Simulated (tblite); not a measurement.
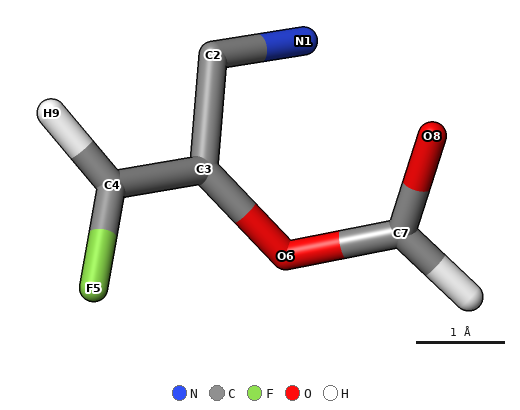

*The starting structure (stick view, seen at a tilt; atoms are numbered from 1 in the order of the input).*

Bond lengths as drawn: C–C 1.32 to 1.47 Å, C–F 1.36 Å, C–H 1.08 to 1.09 Å, C–N 1.29 Å and C–O 1.28 to 1.39 Å.

## Run report: C$_{4}$H$_{2}$FNO$_{2}$ (charge −1), geometry relaxation (part 1 of 2)

- system: C$_{4}$H$_{2}$FNO$_{2}$, charge −1, multiplicity 2
- method: GFN2-xTB geometry optimisation, gas phase (tblite 0.8.0)

It belongs to a series of runs on one base structure; here: electron added.

### The input
```
{"job": {"kind": "relax", "xc": "GFN2-xTB", "basis": "xTB"}, "charge": -1, "multiplicity": 2}
N      0.220100     2.232100    -0.382900
C     -0.790700     1.489300    -0.065400
C     -0.590700     0.043800    -0.215600
C     -1.617400    -0.724700     0.104300
F     -1.550000    -2.083600     0.007100
O      0.605300    -0.455200    -0.709400
C      1.769500    -0.184900    -0.000000
O      1.757900     0.499100     1.079500
H     -2.521900    -0.256100     0.487500
H      2.726800    -0.555200    -0.327700
```

The first line tells a small driver script what to run in tblite; the rest is the geometry in Å.

Hardware: 1 CPU thread, shared host.

Launched with:
```bash
OMP_NUM_THREADS=1 python <driver script> task.json out
```

### What the program printed
```
step      E/eV     max force
  0    -691.33653    6.968
  1    -691.66963    9.569
  2    -692.20407    3.501
  3    -692.50810    3.563
  4    -692.82201    8.526
  5    -693.12937    1.897
  6    -693.22041    0.745
  7    -693.26965    0.799
  8    -693.30397    0.674
  9    -693.34714    0.418
 10    -693.37462    0.402
 11    -693.39379    0.422
 12    -693.41329    0.401
 13    -693.43063    0.717
 14    -693.44491    0.436
 15    -693.45784    0.505
 16    -693.47670    0.441
 17    -693.50103    0.511
 18    -693.52353    0.441
 19    -693.53925    0.283
 20    -693.54793    0.286
 21    -693.55162    0.607
 22    -693.55738    0.249
 23    -693.56098    0.261
 24    -693.56361    0.185
 25    -693.56463    0.109
 26    -693.56648    0.095
 27    -693.56770    0.124
 28    -693.56879    0.139
 29    -693.56996    0.131
 30    -693.57191    0.132
 31    -693.57443    0.151
 32    -693.57677    0.156
 33    -693.57856    0.115
 34    -693.58012    0.122
 35    -693.58220    0.136
 36    -693.58552    0.147
 37    -693.58900    0.128
 38    -693.59117    0.122
 39    -693.59280    0.159
 40    -693.59368    0.242
 41    -693.59611    0.154
 42    -693.59824    0.153
 43    -693.60143    0.178
 44    -693.60294    0.152
 45    -693.60594    0.156
 46    -693.60706    0.491
 47    -693.60925    0.177
 48    -693.61098    0.090
 49    -693.61285    0.098
 50    -693.61701    0.217
 51    -693.61996    0.247
 52    -693.62389    0.239
 53    -693.62758    0.131
 54    -693.62813    0.509
 55    -693.63048    0.112
 56    -693.63140    0.107
 57    -693.63449    0.114
 58    -693.63545    0.110
 59    -693.63631    0.113
 60    -693.63679    0.089
 61    -693.63727    0.064
 62    -693.63767    0.066
 63    -693.63800    0.121
 64    -693.63839    0.113
 65    -693.63910    0.112
 66    -693.64028    0.127
 67    -693.64161    0.127
 68    -693.64266    0.063
 69    -693.64303    0.107
 70    -693.64305    0.101
 71    -693.64322    0.027
 72    -693.64328    0.036
 73    -693.64342    0.062
 74    -693.64351    0.045
 75    -693.64360    0.029
 76    -693.64366    0.028
 77    -693.64374    0.033
 78    -693.64385    0.041
 79    -693.64403    0.059
 80    -693.64427    0.061
 81    -693.64450    0.035
 82    -693.64460    0.022
 83    -693.64463    0.012
 84    -693.64464    0.014
 85    -693.64464    0.004
```

### Trajectory as extended XYZ (Å, eV, eV/Å), 46 of the 86 frames kept, from step=0 to step=85
```
10
Properties=species:S:1:pos:R:3:forces:R:3 step=0 energy=-691.33653
N     0.2201    2.2321   -0.3829   -5.0600  -1.9080   1.2830
C    -0.7907    1.4893   -0.0654    6.4100   2.0920  -1.7570
C    -0.5907    0.0438   -0.2156    0.0700   1.2950  -0.4550
C    -1.6174   -0.7247    0.1043   -0.4460  -0.2080   0.2340
F    -1.5500   -2.0836    0.0071   -0.4990  -0.3080   0.2310
O     0.6053   -0.4552   -0.7094    1.2620  -0.4200   0.8770
C     1.7695   -0.1849    0.0000   -1.8170   2.5240   2.9580
O     1.7579    0.4991    1.0795    0.2340  -2.0180  -2.1630
H    -2.5219   -0.2561    0.4875    0.0420  -0.7260  -0.1960
H     2.7268   -0.5552   -0.3277   -0.1970  -0.3220  -1.0130
10
Properties=species:S:1:pos:R:3:forces:R:3 step=2 energy=-692.20407
N     0.1711    2.2553   -0.3757   -1.7910   0.9560   0.2960
C    -0.7025    1.4703   -0.0840    3.4400   0.0040  -0.6480
C    -0.5931    0.0734   -0.2300   -0.5360  -0.0650  -0.5680
C    -1.6289   -0.7290    0.1100    0.0100  -0.1050   0.0320
F    -1.5617   -2.0924    0.0130   -0.3530  -0.2670   0.1510
O     0.6333   -0.4620   -0.6854    0.5510  -0.1070   0.7910
C     1.7356   -0.1537    0.0321   -0.0110  -0.2980  -0.2620
O     1.7618    0.4766    1.0652    0.0110   0.2880   0.8290
H    -2.5231   -0.2733    0.4836   -0.4050  -0.4730   0.0220
H     2.7163   -0.5607   -0.3514   -0.9150   0.0670  -0.6420
10
Properties=species:S:1:pos:R:3:forces:R:3 step=4 energy=-692.82201
N     0.0956    2.4497   -0.3787   -2.8570  -4.0710   1.2770
C    -0.4594    1.3727   -0.1204    2.8580   7.9360  -1.2400
C    -0.6208    0.0827   -0.2887    0.5040  -3.0880   0.0630
C    -1.6523   -0.7471    0.1224    0.4010   0.1390  -0.0560
F    -1.5988   -2.1212    0.0289   -0.1150   0.0070  -0.0750
O     0.6781   -0.4801   -0.6160   -1.0210  -1.0320  -0.9720
C     1.7197   -0.1439    0.0608    0.5980   0.4530   1.4370
O     1.7675    0.4775    1.1091    0.3540  -0.3220  -0.4410
H    -2.5575   -0.3258    0.4821   -0.5800  -0.1280   0.0840
H     2.6368   -0.5598   -0.4219   -0.1430   0.1040  -0.0780
10
Properties=species:S:1:pos:R:3:forces:R:3 step=6 energy=-693.22041
N     0.0787    2.4579   -0.3716   -0.4990   0.5230   0.1820
C    -0.4212    1.4268   -0.1365    0.1160  -0.3240  -0.4540
C    -0.6011    0.0587   -0.2957    0.3620   0.1140   0.4380
C    -1.6537   -0.7493    0.1262    0.3950   0.4420  -0.0190
F    -1.6075   -2.1253    0.0301   -0.1040   0.0700  -0.0470
O     0.6611   -0.5060   -0.6244   -0.0530  -0.4820  -0.0930
C     1.7291   -0.1466    0.0783   -0.2040  -0.1010   0.3760
O     1.7761    0.4822    1.1228    0.2140  -0.2000  -0.2990
H    -2.5750   -0.3373    0.4827   -0.2490  -0.1560  -0.0680
H     2.6224   -0.5564   -0.4344    0.0220   0.1130  -0.0160
10
Properties=species:S:1:pos:R:3:forces:R:3 step=8 energy=-693.30397
N     0.0348    2.5099   -0.3593   -0.3780   0.1540   0.1100
C    -0.3651    1.4274   -0.1730   -0.2960  -0.0940  -0.2340
C    -0.5728    0.0608   -0.2873   -0.0290  -0.0880   0.3510
C    -1.6452   -0.7346    0.1320    0.1200   0.2740   0.0660
F    -1.6221   -2.1240    0.0309    0.0540   0.4190  -0.0740
O     0.6592   -0.5460   -0.6188    0.2120  -0.1420   0.3360
C     1.7209   -0.1590    0.0983    0.0240  -0.5120  -0.4370
O     1.7917    0.4784    1.1288    0.0130  -0.0610  -0.0340
H    -2.5973   -0.3597    0.4772    0.1440  -0.0350  -0.1950
H     2.6048   -0.5485   -0.4514    0.1360   0.0850   0.1120
10
Properties=species:S:1:pos:R:3:forces:R:3 step=9 energy=-693.34714
N     0.0007    2.5303   -0.3478   -0.3150   0.1700   0.0140
C    -0.3594    1.4291   -0.2004   -0.2580   0.0080  -0.0380
C    -0.5508    0.0639   -0.2665   -0.2470  -0.2900   0.1400
C    -1.6370   -0.7176    0.1376   -0.0090   0.0880   0.0870
F    -1.6263   -2.1070    0.0276    0.1430   0.3420  -0.0910
O     0.6597   -0.5736   -0.6109    0.1040  -0.0020   0.3970
C     1.7185   -0.1806    0.0991    0.2600  -0.2500  -0.2110
O     1.8011    0.4715    1.1235   -0.1010  -0.1590  -0.1240
H    -2.6029   -0.3703    0.4675    0.1570   0.1570  -0.1670
H     2.6052   -0.5410   -0.4523    0.2670  -0.0640  -0.0080
10
Properties=species:S:1:pos:R:3:forces:R:3 step=11 energy=-693.39379
N    -0.0574    2.5533   -0.3330   -0.3620  -0.0570  -0.0800
C    -0.3769    1.4323   -0.2341    0.0070   0.1360   0.1590
C    -0.5293    0.0623   -0.2324   -0.1470  -0.0220  -0.1430
C    -1.6288   -0.6940    0.1498   -0.0780  -0.1030   0.1020
F    -1.6214   -2.0713    0.0174    0.1480  -0.1160  -0.0970
O     0.6602   -0.6087   -0.5866   -0.0330   0.0060   0.1670
C     1.7305   -0.2166    0.0932    0.2780   0.1380   0.1470
O     1.8081    0.4539    1.1085   -0.0250  -0.1320  -0.0140
H    -2.6027   -0.3688    0.4477   -0.0770   0.3970  -0.0540
H     2.6266   -0.5379   -0.4531    0.2880  -0.2450  -0.1880
10
Properties=species:S:1:pos:R:3:forces:R:3 step=13 energy=-693.43063
N    -0.1274    2.5748   -0.3299   -0.4260  -0.5700  -0.0870
C    -0.3962    1.4348   -0.2457    0.1890   0.4710   0.2020
C    -0.5238    0.0609   -0.2166    0.0920   0.1520  -0.1700
C    -1.6290   -0.6825    0.1685    0.0530  -0.0480   0.0850
F    -1.6066   -2.0515    0.0018   -0.0370  -0.2600  -0.0450
O     0.6624   -0.6342   -0.5524    0.0590   0.0040  -0.1300
C     1.7588   -0.2410    0.0895   -0.0510   0.1880   0.1860
O     1.8139    0.4341    1.1026    0.2950  -0.0430   0.0570
H    -2.6070   -0.3367    0.4264   -0.1040   0.2740  -0.0620
H     2.6638   -0.5540   -0.4668   -0.0690  -0.1690  -0.0370
10
Properties=species:S:1:pos:R:3:forces:R:3 step=15 energy=-693.45784
N    -0.1872    2.5850   -0.3400   -0.2960  -0.4070  -0.0440
C    -0.4020    1.4378   -0.2326    0.0660   0.2310   0.1120
C    -0.5230    0.0623   -0.2225    0.1150  -0.0300  -0.0080
C    -1.6294   -0.6813    0.1868    0.1450   0.0480   0.0480
F    -1.5991   -2.0547   -0.0108   -0.2060   0.0820   0.0260
O     0.6697   -0.6443   -0.5329    0.0980   0.1430  -0.1700
C     1.7775   -0.2467    0.0931   -0.1610  -0.0150  -0.0030
O     1.8344    0.4217    1.1089    0.4000   0.0100   0.0200
H    -2.6138   -0.2977    0.4080    0.1700  -0.0460  -0.1660
H     2.6818   -0.5774   -0.4806   -0.3320  -0.0180   0.1850
10
Properties=species:S:1:pos:R:3:forces:R:3 step=17 energy=-693.50103
N    -0.2896    2.5941   -0.3591   -0.1310  -0.3950   0.0710
C    -0.4034    1.4381   -0.2076   -0.0920   0.2350  -0.0880
C    -0.5061    0.0614   -0.2298   -0.1130  -0.1870   0.1920
C    -1.6157   -0.6742    0.2167    0.1310   0.0600  -0.0260
F    -1.6120   -2.0510   -0.0245   -0.2380   0.3750   0.0680
O     0.6851   -0.6491   -0.5237   -0.0080   0.3270   0.0270
C     1.7887   -0.2563    0.1035    0.1330  -0.0750  -0.0230
O     1.9007    0.4061    1.1196    0.0670  -0.0590  -0.1690
H    -2.6104   -0.2549    0.3673    0.4020  -0.2410  -0.2030
H     2.6716   -0.6095   -0.4850   -0.1530  -0.0410   0.1520
10
Properties=species:S:1:pos:R:3:forces:R:3 step=19 energy=-693.53925
N    -0.4139    2.5909   -0.3729   -0.0390  -0.1180   0.1040
C    -0.4365    1.4362   -0.1909   -0.0020   0.1250  -0.1650
C    -0.4844    0.0589   -0.2131   -0.0630   0.0280   0.1740
C    -1.5935   -0.6581    0.2503   -0.0700  -0.0780  -0.0310
F    -1.6345   -2.0193   -0.0399   -0.1850   0.0730   0.0540
O     0.6988   -0.6429   -0.5111    0.0080   0.2490   0.0540
C     1.8122   -0.2799    0.1093    0.1600   0.0400   0.0460
O     1.9746    0.3835    1.1172   -0.1520   0.0360  -0.0500
H    -2.5834   -0.2150    0.3082    0.1990  -0.1360  -0.0790
H     2.6695   -0.6495   -0.4797    0.1440  -0.2200  -0.1050
10
Properties=species:S:1:pos:R:3:forces:R:3 step=21 energy=-693.55162
N    -0.5053    2.5942   -0.3757    0.0270  -0.5110   0.1520
C    -0.4628    1.4365   -0.1920    0.0020   0.5820  -0.1720
C    -0.4718    0.0604   -0.1885    0.1300   0.1840   0.0900
C    -1.5824   -0.6497    0.2731   -0.1340  -0.0680  -0.0360
F    -1.6561   -1.9951   -0.0498   -0.1160  -0.2430   0.0200
O     0.7098   -0.6319   -0.4942    0.1040   0.0560  -0.0660
C     1.8398   -0.2982    0.1125    0.0170   0.0900  -0.0010
O     2.0130    0.3695    1.1138   -0.0290   0.0830   0.0200
H    -2.5600   -0.1905    0.2635   -0.0530   0.0050   0.0280
H     2.6846   -0.6905   -0.4853    0.0530  -0.1780  -0.0340
10
Properties=species:S:1:pos:R:3:forces:R:3 step=23 energy=-693.56098
N    -0.4967    2.5917   -0.3715   -0.0070   0.2600   0.0180
C    -0.4637    1.4396   -0.1967   -0.0060  -0.1470   0.0030
C    -0.4713    0.0645   -0.1813    0.0550  -0.0100   0.0370
C    -1.5841   -0.6560    0.2693    0.0130  -0.0310  -0.0400
F    -1.6691   -2.0050   -0.0460   -0.0350  -0.1300   0.0040
O     0.7143   -0.6171   -0.4999    0.0570  -0.0090  -0.0600
C     1.8432   -0.2914    0.1122    0.0190   0.0370  -0.0410
O     2.0089    0.3771    1.1144    0.0550   0.0490  -0.0360
H    -2.5580   -0.1956    0.2632   -0.1360   0.0510   0.0270
H     2.6854   -0.7032   -0.4861   -0.0140  -0.0700   0.0880
10
Properties=species:S:1:pos:R:3:forces:R:3 step=25 energy=-693.56463
N    -0.5037    2.5967   -0.3672    0.0070   0.1010   0.0270
C    -0.4641    1.4423   -0.2003   -0.0500  -0.0890   0.0320
C    -0.4669    0.0661   -0.1742   -0.0400  -0.0540  -0.0180
C    -1.5843   -0.6600    0.2668   -0.0300   0.0130  -0.0660
F    -1.6805   -2.0139   -0.0444    0.0290   0.0420   0.0090
O     0.7208   -0.6091   -0.5042   -0.0100  -0.0030  -0.0050
C     1.8485   -0.2873    0.1110    0.0100  -0.0030  -0.0280
O     2.0150    0.3822    1.1121    0.0650   0.0330  -0.0770
H    -2.5608   -0.1945    0.2599    0.0030  -0.0080   0.0230
H     2.6850   -0.7178   -0.4821    0.0170  -0.0310   0.1030
10
Properties=species:S:1:pos:R:3:forces:R:3 step=26 energy=-693.56648
N    -0.5090    2.5985   -0.3637    0.0030  -0.0470   0.0440
C    -0.4697    1.4424   -0.1997   -0.0310   0.0170   0.0240
C    -0.4658    0.0655   -0.1705   -0.0540  -0.0200  -0.0560
C    -1.5857   -0.6619    0.2629   -0.0380   0.0300  -0.0540
F    -1.6848   -2.0171   -0.0436    0.0360   0.0750   0.0050
O     0.7242   -0.6039   -0.5076   -0.0410  -0.0090   0.0220
C     1.8522   -0.2852    0.1081   -0.0080  -0.0160   0.0130
O     2.0220    0.3862    1.1071    0.0470   0.0550  -0.0610
H    -2.5616   -0.1918    0.2586    0.0460  -0.0420   0.0160
H     2.6872   -0.7282   -0.4741    0.0410  -0.0420   0.0460
10
Properties=species:S:1:pos:R:3:forces:R:3 step=28 energy=-693.56879
N    -0.5130    2.5986   -0.3570   -0.0190  -0.1250   0.0570
C    -0.4804    1.4411   -0.1958    0.0340   0.1100   0.0040
C    -0.4676    0.0642   -0.1703   -0.0130   0.0400  -0.0810
C    -1.5890   -0.6629    0.2545    0.0040   0.0210  -0.0110
F    -1.6863   -2.0179   -0.0427    0.0150   0.0270  -0.0090
O     0.7257   -0.5982   -0.5113   -0.0270  -0.0270   0.0510
C     1.8558   -0.2833    0.1040   -0.0060  -0.0260   0.0530
O     2.0325    0.3955    1.0969    0.0000   0.0830  -0.0350
H    -2.5616   -0.1895    0.2593    0.0070  -0.0470   0.0020
H     2.6928   -0.7430   -0.4602    0.0050  -0.0570  -0.0310
10
Properties=species:S:1:pos:R:3:forces:R:3 step=30 energy=-693.57191
N    -0.5179    2.5998   -0.3436   -0.0360  -0.0690   0.0470
C    -0.4878    1.4416   -0.1908    0.0840   0.1020  -0.0090
C    -0.4711    0.0648   -0.1792    0.0490   0.0590  -0.0410
C    -1.5924   -0.6610    0.2423    0.0520  -0.0080   0.0280
F    -1.6854   -2.0158   -0.0424    0.0010  -0.0570  -0.0270
O     0.7248   -0.5979   -0.5092    0.0380  -0.0410   0.0680
C     1.8590   -0.2851    0.1039    0.0160  -0.0020   0.0380
O     2.0457    0.4157    1.0808   -0.0490   0.0610  -0.0510
H    -2.5639   -0.1928    0.2616   -0.0590   0.0010  -0.0150
H     2.6978   -0.7646   -0.4458   -0.0960  -0.0450  -0.0360
10
Properties=species:S:1:pos:R:3:forces:R:3 step=32 energy=-693.57677
N    -0.5372    2.6071   -0.3166   -0.0210  -0.0380   0.0230
C    -0.4895    1.4473   -0.1867    0.0760   0.0490  -0.0080
C    -0.4710    0.0697   -0.1963    0.0640   0.0090   0.0670
C    -1.5940   -0.6557    0.2258    0.0340  -0.0320   0.0350
F    -1.6873   -2.0134   -0.0444    0.0390  -0.0610  -0.0410
O     0.7268   -0.6043   -0.4961    0.0390  -0.0290   0.0580
C     1.8667   -0.2914    0.1092    0.0070   0.0670  -0.0190
O     2.0696    0.4541    1.0504   -0.0670  -0.0150  -0.1000
H    -2.5715   -0.2011    0.2598   -0.0190   0.0610  -0.0430
H     2.6963   -0.8076   -0.4275   -0.1530  -0.0110   0.0280
10
Properties=species:S:1:pos:R:3:forces:R:3 step=34 energy=-693.58012
N    -0.5625    2.6120   -0.3014    0.0140  -0.0530   0.0080
C    -0.4871    1.4523   -0.1856    0.0330  -0.0080   0.0100
C    -0.4642    0.0739   -0.1985   -0.0160  -0.0360   0.1150
C    -1.5911   -0.6523    0.2234   -0.0250  -0.0130   0.0100
F    -1.6899   -2.0121   -0.0497    0.0790   0.0160  -0.0370
O     0.7313   -0.6102   -0.4821   -0.0590  -0.0180   0.0030
C     1.8734   -0.2948    0.1119   -0.0440   0.0520  -0.0660
O     2.0862    0.4737    1.0302   -0.0160   0.0260  -0.0400
H    -2.5731   -0.1999    0.2483    0.0750   0.0520  -0.0490
H     2.6860   -0.8380   -0.4190   -0.0400  -0.0190   0.0450
10
Properties=species:S:1:pos:R:3:forces:R:3 step=36 energy=-693.58552
N    -0.5996    2.6140   -0.2739    0.0460  -0.0300  -0.0150
C    -0.4882    1.4557   -0.1779    0.0110  -0.0550   0.0490
C    -0.4551    0.0775   -0.1902   -0.0790  -0.0570   0.0990
C    -1.5888   -0.6492    0.2175   -0.0620   0.0030   0.0040
F    -1.6841   -2.0099   -0.0628    0.0670   0.0860  -0.0240
O     0.7326   -0.6193   -0.4612   -0.1410   0.0140  -0.0390
C     1.8807   -0.2938    0.1069   -0.0400   0.0240   0.0340
O     2.1134    0.5134    0.9870    0.0080   0.0240  -0.0820
H    -2.5691   -0.1893    0.2254    0.0960  -0.0060  -0.0510
H     2.6670   -0.8945   -0.3934    0.0940  -0.0020   0.0260
10
Properties=species:S:1:pos:R:3:forces:R:3 step=38 energy=-693.59117
N    -0.6119    2.6114   -0.2417    0.0410   0.0920  -0.0410
C    -0.4871    1.4541   -0.1651    0.0250  -0.0790   0.0900
C    -0.4530    0.0776   -0.1778   -0.0370  -0.0210   0.0300
C    -1.5915   -0.6475    0.2050   -0.0220  -0.0160   0.0580
F    -1.6632   -2.0063   -0.0781   -0.0310   0.0200  -0.0180
O     0.7224   -0.6319   -0.4424   -0.0310   0.0430  -0.0220
C     1.8796   -0.2889    0.0973   -0.0110  -0.0670   0.0760
O     2.1295    0.5640    0.9294    0.0070   0.0240  -0.1120
H    -2.5649   -0.1824    0.2082   -0.0450  -0.0380  -0.0630
H     2.6490   -0.9453   -0.3574    0.1050   0.0430   0.0020
10
Properties=species:S:1:pos:R:3:forces:R:3 step=40 energy=-693.59368
N    -0.5865    2.6085   -0.2307    0.0190   0.1740  -0.0350
C    -0.4809    1.4500   -0.1526    0.0240  -0.0680   0.0810
C    -0.4602    0.0746   -0.1707    0.0740   0.0650  -0.0220
C    -1.5982   -0.6500    0.1989    0.0060  -0.0340   0.1140
F    -1.6470   -2.0059   -0.0843   -0.1140  -0.0940  -0.0220
O     0.7103   -0.6369   -0.4404    0.1000  -0.0420   0.0010
C     1.8703   -0.2887    0.0935   -0.0340  -0.1470  -0.0860
O     2.1211    0.5886    0.8953    0.0340   0.2140   0.1080
H    -2.5698   -0.1883    0.2071   -0.1380  -0.0380  -0.0750
H     2.6498   -0.9472   -0.3385    0.0300  -0.0300  -0.0650
10
Properties=species:S:1:pos:R:3:forces:R:3 step=42 energy=-693.59824
N    -0.5988    2.6124   -0.2124    0.0550  -0.0420  -0.0140
C    -0.4785    1.4533   -0.1398   -0.0270   0.0920   0.0550
C    -0.4581    0.0772   -0.1667    0.0350   0.0040  -0.0060
C    -1.6007   -0.6499    0.1967    0.0230  -0.0030   0.0700
F    -1.6494   -2.0065   -0.0924   -0.0850  -0.0360  -0.0140
O     0.7107   -0.6400   -0.4302    0.0610  -0.0440   0.0550
C     1.8746   -0.2929    0.0945    0.0950   0.0870   0.0100
O     2.1376    0.6226    0.8563   -0.0130  -0.1030  -0.1120
H    -2.5759   -0.1916    0.1904   -0.0760  -0.0370  -0.0730
H     2.6474   -0.9800   -0.3190   -0.0680   0.0820   0.0280
```

Time and hardware: the GFN2-xTB geometry optimisation behind this (10 atoms in its input) took 0.42 s on one thread of Arm Neoverse V1, with a peak memory of 0.17 GiB. The machine was shared with other jobs, which can slow a run.
